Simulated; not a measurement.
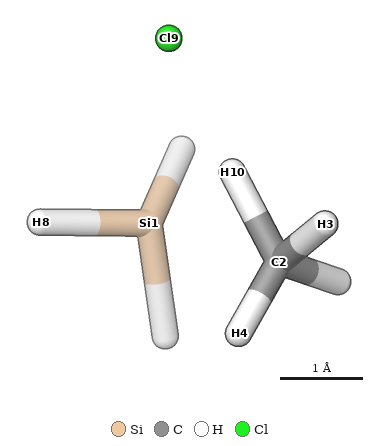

The starting structure (stick view, seen at a tilt; atoms are numbered from 1 in the order of the input). Bond lengths as drawn: C–H 1.09 to 1.24 Å and H–Si 1.47 to 1.50 Å.

## Molecular dynamics, with input and output: CH$_{7}$ClSi (part 1 of 4)

- system: CH$_{7}$ClSi
- method: RKS B3LYP/6-31G*

It belongs to a series of runs on one base structure; here: dynamics from the highest image of the converged band. Figures and captions count atoms from 1; the log counts them from 0 in places.

## Output
```
Engine: dft, aarch64-unknown-linux-gnu
Functional definition: B3LYP
  parameter a0 = 0.2
  parameter ax = 0.72
  parameter ac = 0.81
  exchange = (1 - a0 - ax)*slater_x + ax*b88_x + a0*exact_x
  correlation = (1 - ac)*vwn_rpa_c + ac*lyp_c
763 factors; integrals over basis functions are off by at most 7.7e-4 eV
mean field evaluation 1: about -21546.5798 eV, gradient 3.6e1 eV
mean field evaluation 2: about -21545.9710 eV, gradient 3.8e1 eV
mean field evaluation 4: about -21549.6968 eV, gradient 1.2e0 eV
mean field evaluation 8: about -21549.7092 eV, gradient 5.9e-3 eV
mean field -21549.70920909 eV, -791.9372065165 hartree, gradient 1.4e-5 eV, S^2 0.000000; 0 other end points of the search recorded, 0 dependent functions left out
the calculation of the forces begins
reference -21549.70944091 eV, -791.9372150356 hartree; 22, 22 occupied and 45, 45 virtual orbitals, 763 factors
md step     0: t =     0.00 fs  T =   300.0 K  F+E_penalty+E_count = -21549.70920909 eV  E_kin = 0.310224 eV  conserved = -21549.39898509 eV  (24 SCF iters)
these checks for a lower state are left out or cut short: starts, cluster_reference, orbital_swaps, neighbouring_geometries, increment
763 factors; integrals over basis functions are off by at most 7.7e-4 eV
mean field evaluation 16: about -21549.6902 eV, gradient 2.1e-3 eV
mean field -21549.69859914 eV, -791.9368166079 hartree, gradient 8.2e-6 eV, S^2 0.000000; 0 other end points of the search recorded, 0 dependent functions left out
the calculation of the forces begins
reference -21549.69883114 eV, -791.9368251338 hartree; 22, 22 occupied and 45, 45 virtual orbitals, 763 factors
md step     1: t =     0.50 fs  T =   290.0 K  F+E_penalty+E_count = -21549.69859914 eV  E_kin = 0.299874 eV  conserved = -21549.39872549 eV  (28 SCF iters)
[... from here on the SCF iterations and repeated set-up lines of each step are left out, up to the last step ...]
md step     2: t =     1.00 fs  T =   263.2 K  F+E_penalty+E_count = -21549.67039523 eV  E_kin = 0.272144 eV  conserved = -21549.39825102 eV  (28 SCF iters)
md step     3: t =     1.50 fs  T =   226.3 K  F+E_penalty+E_count = -21549.63175133 eV  E_kin = 0.234047 eV  conserved = -21549.39770455 eV  (27 SCF iters)
md step     4: t =     2.00 fs  T =   187.5 K  F+E_penalty+E_count = -21549.59112341 eV  E_kin = 0.193916 eV  conserved = -21549.39720748 eV  (23 SCF iters)
md step     5: t =     2.50 fs  T =   154.2 K  F+E_penalty+E_count = -21549.55631259 eV  E_kin = 0.159467 eV  conserved = -21549.39684588 eV  (23 SCF iters)
md step     6: t =     3.00 fs  T =   131.9 K  F+E_penalty+E_count = -21549.53304030 eV  E_kin = 0.136370 eV  conserved = -21549.39667022 eV  (23 SCF iters)
md step     7: t =     3.50 fs  T =   123.2 K  F+E_penalty+E_count = -21549.52409764 eV  E_kin = 0.127399 eV  conserved = -21549.39669877 eV  (23 SCF iters)
md step     8: t =     4.00 fs  T =   127.8 K  F+E_penalty+E_count = -21549.52903797 eV  E_kin = 0.132120 eV  conserved = -21549.39691830 eV  (23 SCF iters)
md step     9: t =     4.50 fs  T =   142.3 K  F+E_penalty+E_count = -21549.54440185 eV  E_kin = 0.147120 eV  conserved = -21549.39728212 eV  (23 SCF iters)
md step    10: t =     5.00 fs  T =   161.3 K  F+E_penalty+E_count = -21549.56449616 eV  E_kin = 0.166788 eV  conserved = -21549.39770825 eV  (28 SCF iters)
md step    11: t =     5.50 fs  T =   178.6 K  F+E_penalty+E_count = -21549.58273460 eV  E_kin = 0.184650 eV  conserved = -21549.39808421 eV  (28 SCF iters)
md step    12: t =     6.00 fs  T =   188.7 K  F+E_penalty+E_count = -21549.59342345 eV  E_kin = 0.195133 eV  conserved = -21549.39829076 eV  (28 SCF iters)
md step    13: t =     6.50 fs  T =   188.9 K  F+E_penalty+E_count = -21549.59360293 eV  E_kin = 0.195357 eV  conserved = -21549.39824560 eV  (28 SCF iters)
md step    14: t =     7.00 fs  T =   180.1 K  F+E_penalty+E_count = -21549.58424159 eV  E_kin = 0.186282 eV  conserved = -21549.39795994 eV  (28 SCF iters)
md step    15: t =     7.50 fs  T =   166.7 K  F+E_penalty+E_count = -21549.56997447 eV  E_kin = 0.172412 eV  conserved = -21549.39756251 eV  (28 SCF iters)
md step    16: t =     8.00 fs  T =   154.6 K  F+E_penalty+E_count = -21549.55708442 eV  E_kin = 0.159834 eV  conserved = -21549.39725078 eV  (23 SCF iters)
md step    17: t =     8.50 fs  T =   148.3 K  F+E_penalty+E_count = -21549.55050920 eV  E_kin = 0.153333 eV  conserved = -21549.39717635 eV  (22 SCF iters)
md step    18: t =     9.00 fs  T =   149.1 K  F+E_penalty+E_count = -21549.55156650 eV  E_kin = 0.154220 eV  conserved = -21549.39734637 eV  (25 SCF iters)
md step    19: t =     9.50 fs  T =   154.9 K  F+E_penalty+E_count = -21549.55780975 eV  E_kin = 0.160179 eV  conserved = -21549.39763059 eV  (28 SCF iters)
md step    20: t =    10.00 fs  T =   161.6 K  F+E_penalty+E_count = -21549.56493482 eV  E_kin = 0.167073 eV  conserved = -21549.39786208 eV  (28 SCF iters)
md step    21: t =    10.50 fs  T =   165.7 K  F+E_penalty+E_count = -21549.56928179 eV  E_kin = 0.171338 eV  conserved = -21549.39794336 eV  (28 SCF iters)
md step    22: t =    11.00 fs  T =   165.8 K  F+E_penalty+E_count = -21549.56937712 eV  E_kin = 0.171499 eV  conserved = -21549.39787814 eV  (28 SCF iters)
md step    23: t =    11.50 fs  T =   162.7 K  F+E_penalty+E_count = -21549.56598358 eV  E_kin = 0.168251 eV  conserved = -21549.39773304 eV  (28 SCF iters)
md step    24: t =    12.00 fs  T =   158.2 K  F+E_penalty+E_count = -21549.56116355 eV  E_kin = 0.163583 eV  conserved = -21549.39758098 eV  (28 SCF iters)
md step    25: t =    12.50 fs  T =   154.5 K  F+E_penalty+E_count = -21549.55718542 eV  E_kin = 0.159719 eV  conserved = -21549.39746602 eV  (28 SCF iters)
md step    26: t =    13.00 fs  T =   153.2 K  F+E_penalty+E_count = -21549.55579969 eV  E_kin = 0.158396 eV  conserved = -21549.39740329 eV  (22 SCF iters)
md step    27: t =    13.50 fs  T =   155.3 K  F+E_penalty+E_count = -21549.55793644 eV  E_kin = 0.160541 eV  conserved = -21549.39739509 eV  (23 SCF iters)
md step    28: t =    14.00 fs  T =   160.7 K  F+E_penalty+E_count = -21549.56362243 eV  E_kin = 0.166179 eV  conserved = -21549.39744369 eV  (21 SCF iters)
md step    29: t =    14.50 fs  T =   168.6 K  F+E_penalty+E_count = -21549.57193583 eV  E_kin = 0.174382 eV  conserved = -21549.39755408 eV  (22 SCF iters)
md step    30: t =    15.00 fs  T =   177.2 K  F+E_penalty+E_count = -21549.58097144 eV  E_kin = 0.183249 eV  conserved = -21549.39772213 eV  (22 SCF iters)
md step    31: t =    15.50 fs  T =   183.8 K  F+E_penalty+E_count = -21549.58796072 eV  E_kin = 0.190038 eV  conserved = -21549.39792291 eV  (28 SCF iters)
md step    32: t =    16.00 fs  T =   185.3 K  F+E_penalty+E_count = -21549.58973723 eV  E_kin = 0.191639 eV  conserved = -21549.39809826 eV  (28 SCF iters)
md step    33: t =    16.50 fs  T =   179.4 K  F+E_penalty+E_count = -21549.58368343 eV  E_kin = 0.185519 eV  conserved = -21549.39816419 eV  (28 SCF iters)
md step    34: t =    17.00 fs  T =   165.4 K  F+E_penalty+E_count = -21549.56903487 eV  E_kin = 0.170995 eV  conserved = -21549.39803991 eV  (28 SCF iters)
md step    35: t =    17.50 fs  T =   145.4 K  F+E_penalty+E_count = -21549.54805383 eV  E_kin = 0.150351 eV  conserved = -21549.39770278 eV  (28 SCF iters)
md step    36: t =    18.00 fs  T =   124.8 K  F+E_penalty+E_count = -21549.52625324 eV  E_kin = 0.129015 eV  conserved = -21549.39723831 eV  (28 SCF iters)
md step    37: t =    18.50 fs  T =   110.4 K  F+E_penalty+E_count = -21549.51097630 eV  E_kin = 0.114141 eV  conserved = -21549.39683543 eV  (23 SCF iters)
md step    38: t =    19.00 fs  T =   108.1 K  F+E_penalty+E_count = -21549.50847860 eV  E_kin = 0.111781 eV  conserved = -21549.39669786 eV  (24 SCF iters)
md step    39: t =    19.50 fs  T =   119.9 K  F+E_penalty+E_count = -21549.52085821 eV  E_kin = 0.123939 eV  conserved = -21549.39691901 eV  (23 SCF iters)
md step    40: t =    20.00 fs  T =   142.4 K  F+E_penalty+E_count = -21549.54466569 eV  E_kin = 0.147247 eV  conserved = -21549.39741858 eV  (23 SCF iters)
md step    41: t =    20.50 fs  T =   168.4 K  F+E_penalty+E_count = -21549.57210820 eV  E_kin = 0.174112 eV  conserved = -21549.39799614 eV  (28 SCF iters)
md step    42: t =    21.00 fs  T =   189.2 K  F+E_penalty+E_count = -21549.59409739 eV  E_kin = 0.195653 eV  conserved = -21549.39844486 eV  (28 SCF iters)
md step    43: t =    21.50 fs  T =   198.1 K  F+E_penalty+E_count = -21549.60345166 eV  E_kin = 0.204811 eV  conserved = -21549.39864096 eV  (28 SCF iters)
md step    44: t =    22.00 fs  T =   191.8 K  F+E_penalty+E_count = -21549.59689628 eV  E_kin = 0.198334 eV  conserved = -21549.39856250 eV  (28 SCF iters)
md step    45: t =    22.50 fs  T =   171.4 K  F+E_penalty+E_count = -21549.57550503 eV  E_kin = 0.177245 eV  conserved = -21549.39826005 eV  (28 SCF iters)
md step    46: t =    23.00 fs  T =   141.3 K  F+E_penalty+E_count = -21549.54397106 eV  E_kin = 0.146152 eV  conserved = -21549.39781882 eV  (28 SCF iters)
md step    47: t =    23.50 fs  T =   108.2 K  F+E_penalty+E_count = -21549.50926877 eV  E_kin = 0.111935 eV  conserved = -21549.39733411 eV  (24 SCF iters)
md step    48: t =    24.00 fs  T =    79.5 K  F+E_penalty+E_count = -21549.47909469 eV  E_kin = 0.082190 eV  conserved = -21549.39690477 eV  (23 SCF iters)
md step    49: t =    24.50 fs  T =    61.5 K  F+E_penalty+E_count = -21549.46026063 eV  E_kin = 0.063636 eV  conserved = -21549.39662442 eV  (24 SCF iters)
md step    50: t =    25.00 fs  T =    58.6 K  F+E_penalty+E_count = -21549.45718926 eV  E_kin = 0.060622 eV  conserved = -21549.39656748 eV  (24 SCF iters)
md step    51: t =    25.50 fs  T =    71.6 K  F+E_penalty+E_count = -21549.47075674 eV  E_kin = 0.073992 eV  conserved = -21549.39676510 eV  (23 SCF iters)
md step    52: t =    26.00 fs  T =    97.3 K  F+E_penalty+E_count = -21549.49784170 eV  E_kin = 0.100658 eV  conserved = -21549.39718419 eV  (24 SCF iters)
md step    53: t =    26.50 fs  T =   129.7 K  F+E_penalty+E_count = -21549.53188987 eV  E_kin = 0.134168 eV  conserved = -21549.39772231 eV  (28 SCF iters)
md step    54: t =    27.00 fs  T =   160.8 K  F+E_penalty+E_count = -21549.56455209 eV  E_kin = 0.166326 eV  conserved = -21549.39822625 eV  (28 SCF iters)
md step    55: t =    27.50 fs  T =   183.3 K  F+E_penalty+E_count = -21549.58807430 eV  E_kin = 0.189537 eV  conserved = -21549.39853760 eV  (28 SCF iters)
md step    56: t =    28.00 fs  T =   192.6 K  F+E_penalty+E_count = -21549.59773355 eV  E_kin = 0.199182 eV  conserved = -21549.39855152 eV  (28 SCF iters)
md step    57: t =    28.50 fs  T =   188.7 K  F+E_penalty+E_count = -21549.59341147 eV  E_kin = 0.195143 eV  conserved = -21549.39826837 eV  (25 SCF iters)
md step    58: t =    29.00 fs  T =   175.7 K  F+E_penalty+E_count = -21549.57953795 eV  E_kin = 0.181731 eV  conserved = -21549.39780721 eV  (27 SCF iters)
md step    59: t =    29.50 fs  T =   160.4 K  F+E_penalty+E_count = -21549.56325126 eV  E_kin = 0.165897 eV  conserved = -21549.39735419 eV  (28 SCF iters)
md step    60: t =    30.00 fs  T =   149.4 K  F+E_penalty+E_count = -21549.55154013 eV  E_kin = 0.154465 eV  conserved = -21549.39707542 eV  (28 SCF iters)
md step    61: t =    30.50 fs  T =   146.7 K  F+E_penalty+E_count = -21549.54870689 eV  E_kin = 0.151668 eV  conserved = -21549.39703896 eV  (28 SCF iters)
md step    62: t =    31.00 fs  T =   152.9 K  F+E_penalty+E_count = -21549.55529272 eV  E_kin = 0.158092 eV  conserved = -21549.39720058 eV  (28 SCF iters)
md step    63: t =    31.50 fs  T =   165.6 K  F+E_penalty+E_count = -21549.56871891 eV  E_kin = 0.171275 eV  conserved = -21549.39744437 eV  (28 SCF iters)
md step    64: t =    32.00 fs  T =   181.2 K  F+E_penalty+E_count = -21549.58504927 eV  E_kin = 0.187403 eV  conserved = -21549.39764658 eV  (28 SCF iters)
md step    65: t =    32.50 fs  T =   196.5 K  F+E_penalty+E_count = -21549.60091416 eV  E_kin = 0.203188 eV  conserved = -21549.39772661 eV  (25 SCF iters)
md step    66: t =    33.00 fs  T =   210.0 K  F+E_penalty+E_count = -21549.61480513 eV  E_kin = 0.217138 eV  conserved = -21549.39766673 eV  (25 SCF iters)
md step    67: t =    33.50 fs  T =   222.3 K  F+E_penalty+E_count = -21549.62741146 eV  E_kin = 0.229909 eV  conserved = -21549.39750220 eV  (25 SCF iters)
md step    68: t =    34.00 fs  T =   235.8 K  F+E_penalty+E_count = -21549.64112373 eV  E_kin = 0.243827 eV  conserved = -21549.39729702 eV  (25 SCF iters)
md step    69: t =    34.50 fs  T =   253.3 K  F+E_penalty+E_count = -21549.65907038 eV  E_kin = 0.261951 eV  conserved = -21549.39711888 eV  (25 SCF iters)
md step    70: t =    35.00 fs  T =   277.6 K  F+E_penalty+E_count = -21549.68406719 eV  E_kin = 0.287044 eV  conserved = -21549.39702331 eV  (25 SCF iters)
md step    71: t =    35.50 fs  T =   310.1 K  F+E_penalty+E_count = -21549.71774289 eV  E_kin = 0.320696 eV  conserved = -21549.39704722 eV  (25 SCF iters)
md step    72: t =    36.00 fs  T =   350.8 K  F+E_penalty+E_count = -21549.75997218 eV  E_kin = 0.362766 eV  conserved = -21549.39720651 eV  (24 SCF iters)
md step    73: t =    36.50 fs  T =   397.6 K  F+E_penalty+E_count = -21549.80865980 eV  E_kin = 0.411162 eV  conserved = -21549.39749785 eV  (25 SCF iters)
md step    74: t =    37.00 fs  T =   446.7 K  F+E_penalty+E_count = -21549.85985641 eV  E_kin = 0.461956 eV  conserved = -21549.39790080 eV  (25 SCF iters)
md step    75: t =    37.50 fs  T =   493.0 K  F+E_penalty+E_count = -21549.90816586 eV  E_kin = 0.509786 eV  conserved = -21549.39837978 eV  (24 SCF iters)
md step    76: t =    38.00 fs  T =   530.5 K  F+E_penalty+E_count = -21549.94741758 eV  E_kin = 0.548540 eV  conserved = -21549.39887769 eV  (24 SCF iters)
md step    77: t =    38.50 fs  T =   553.5 K  F+E_penalty+E_count = -21549.97167900 eV  E_kin = 0.572384 eV  conserved = -21549.39929523 eV  (25 SCF iters)
md step    78: t =    39.00 fs  T =   558.4 K  F+E_penalty+E_count = -21549.97686797 eV  E_kin = 0.577407 eV  conserved = -21549.39946054 eV  (24 SCF iters)
md step    79: t =    39.50 fs  T =   545.6 K  F+E_penalty+E_count = -21549.96329401 eV  E_kin = 0.564153 eV  conserved = -21549.39914089 eV  (24 SCF iters)
md step    80: t =    40.00 fs  T =   522.8 K  F+E_penalty+E_count = -21549.93880763 eV  E_kin = 0.540627 eV  conserved = -21549.39818095 eV  (24 SCF iters)
md step    81: t =    40.50 fs  T =   506.4 K  F+E_penalty+E_count = -21549.92040460 eV  E_kin = 0.523615 eV  conserved = -21549.39678932 eV  (24 SCF iters)
md step    82: t =    41.00 fs  T =   517.0 K  F+E_penalty+E_count = -21549.93034056 eV  E_kin = 0.534640 eV  conserved = -21549.39570044 eV  (24 SCF iters)
md step    83: t =    41.50 fs  T =   569.8 K  F+E_penalty+E_count = -21549.98503892 eV  E_kin = 0.589259 eV  conserved = -21549.39578027 eV  (24 SCF iters)
md step    84: t =    42.00 fs  T =   663.0 K  F+E_penalty+E_count = -21550.08282513 eV  E_kin = 0.685612 eV  conserved = -21549.39721345 eV  (24 SCF iters)
md step    85: t =    42.50 fs  T =   775.9 K  F+E_penalty+E_count = -21550.20159893 eV  E_kin = 0.802367 eV  conserved = -21549.39923220 eV  (24 SCF iters)
md step    86: t =    43.00 fs  T =   879.3 K  F+E_penalty+E_count = -21550.31003232 eV  E_kin = 0.909258 eV  conserved = -21549.40077449 eV  (24 SCF iters)
md step    87: t =    43.50 fs  T =   949.6 K  F+E_penalty+E_count = -21550.38321103 eV  E_kin = 0.981937 eV  conserved = -21549.40127437 eV  (24 SCF iters)
md step    88: t =    44.00 fs  T =   977.4 K  F+E_penalty+E_count = -21550.41155848 eV  E_kin = 1.010745 eV  conserved = -21549.40081307 eV  (24 SCF iters)
md step    89: t =    44.50 fs  T =   967.5 K  F+E_penalty+E_count = -21550.40031921 eV  E_kin = 1.000520 eV  conserved = -21549.39979937 eV  (24 SCF iters)
md step    90: t =    45.00 fs  T =   933.3 K  F+E_penalty+E_count = -21550.36379980 eV  E_kin = 0.965154 eV  conserved = -21549.39864555 eV  (24 SCF iters)
md step    91: t =    45.50 fs  T =   891.1 K  F+E_penalty+E_count = -21550.31913192 eV  E_kin = 0.921502 eV  conserved = -21549.39762983 eV  (24 SCF iters)
md step    92: t =    46.00 fs  T =   855.8 K  F+E_penalty+E_count = -21550.28184232 eV  E_kin = 0.884953 eV  conserved = -21549.39688917 eV  (24 SCF iters)
md step    93: t =    46.50 fs  T =   838.5 K  F+E_penalty+E_count = -21550.26350561 eV  E_kin = 0.867043 eV  conserved = -21549.39646237 eV  (23 SCF iters)
md step    94: t =    47.00 fs  T =   845.8 K  F+E_penalty+E_count = -21550.27093469 eV  E_kin = 0.874600 eV  conserved = -21549.39633443 eV  (25 SCF iters)
md step    95: t =    47.50 fs  T =   879.8 K  F+E_penalty+E_count = -21550.30628452 eV  E_kin = 0.909820 eV  conserved = -21549.39646495 eV  (24 SCF iters)
md step    96: t =    48.00 fs  T =   938.8 K  F+E_penalty+E_count = -21550.36761875 eV  E_kin = 0.970813 eV  conserved = -21549.39680549 eV  (25 SCF iters)
md step    97: t =    48.50 fs  T =  1017.7 K  F+E_penalty+E_count = -21550.44965525 eV  E_kin = 1.052342 eV  conserved = -21549.39731300 eV  (24 SCF iters)
md step    98: t =    49.00 fs  T =  1108.7 K  F+E_penalty+E_count = -21550.54449015 eV  E_kin = 1.146532 eV  conserved = -21549.39795809 eV  (24 SCF iters)
md step    99: t =    49.50 fs  T =  1202.4 K  F+E_penalty+E_count = -21550.64214131 eV  E_kin = 1.243410 eV  conserved = -21549.39873110 eV  (24 SCF iters)
md step   100: t =    50.00 fs  T =  1287.4 K  F+E_penalty+E_count = -21550.73085202 eV  E_kin = 1.331233 eV  conserved = -21549.39961892 eV  (24 SCF iters)
md step   101: t =    50.50 fs  T =  1351.0 K  F+E_penalty+E_count = -21550.79752826 eV  E_kin = 1.396995 eV  conserved = -21549.40053349 eV  (23 SCF iters)
md step   102: t =    51.00 fs  T =  1381.1 K  F+E_penalty+E_count = -21550.82937943 eV  E_kin = 1.428177 eV  conserved = -21549.40120244 eV  (23 SCF iters)
md step   103: t =    51.50 fs  T =  1370.4 K  F+E_penalty+E_count = -21550.81820222 eV  E_kin = 1.417056 eV  conserved = -21549.40114601 eV  (22 SCF iters)
md step   104: t =    52.00 fs  T =  1322.4 K  F+E_penalty+E_count = -21550.76734360 eV  E_kin = 1.367420 eV  conserved = -21549.39992374 eV  (22 SCF iters)
md step   105: t =    52.50 fs  T =  1256.9 K  F+E_penalty+E_count = -21550.69743151 eV  E_kin = 1.299747 eV  conserved = -21549.39768487 eV  (22 SCF iters)
md step   106: t =    53.00 fs  T =  1206.5 K  F+E_penalty+E_count = -21550.64312475 eV  E_kin = 1.247586 eV  conserved = -21549.39553847 eV  (22 SCF iters)
md step   107: t =    53.50 fs  T =  1200.6 K  F+E_penalty+E_count = -21550.63649150 eV  E_kin = 1.241541 eV  conserved = -21549.39495012 eV  (22 SCF iters)
md step   108: t =    54.00 fs  T =  1247.3 K  F+E_penalty+E_count = -21550.68620022 eV  E_kin = 1.289825 eV  conserved = -21549.39637551 eV  (22 SCF iters)
md step   109: t =    54.50 fs  T =  1327.2 K  F+E_penalty+E_count = -21550.77121306 eV  E_kin = 1.372442 eV  conserved = -21549.39877152 eV  (24 SCF iters)
md step   110: t =    55.00 fs  T =  1406.8 K  F+E_penalty+E_count = -21550.85545404 eV  E_kin = 1.454782 eV  conserved = -21549.40067236 eV  (26 SCF iters)
md step   111: t =    55.50 fs  T =  1458.0 K  F+E_penalty+E_count = -21550.90905158 eV  E_kin = 1.507690 eV  conserved = -21549.40136142 eV  (25 SCF iters)
md step   112: t =    56.00 fs  T =  1468.6 K  F+E_penalty+E_count = -21550.91965057 eV  E_kin = 1.518662 eV  conserved = -21549.40098857 eV  (26 SCF iters)
md step   113: t =    56.50 fs  T =  1442.0 K  F+E_penalty+E_count = -21550.89115697 eV  E_kin = 1.491100 eV  conserved = -21549.40005660 eV  (26 SCF iters)
```

Run time: the B3LYP/6-31G* dynamics run behind this (10 atoms in its input) took 7.8 min (wall time) on one thread of Arm Neoverse V2, with a peak memory of 0.13 GiB. Command: `dft run input.yaml --threads 1 --pin off --max-ram 2048MiB --backend cpu --events-out ev --progress --plain --runs-dir out`. The host was shared, so the time is rough. The program was a development build.
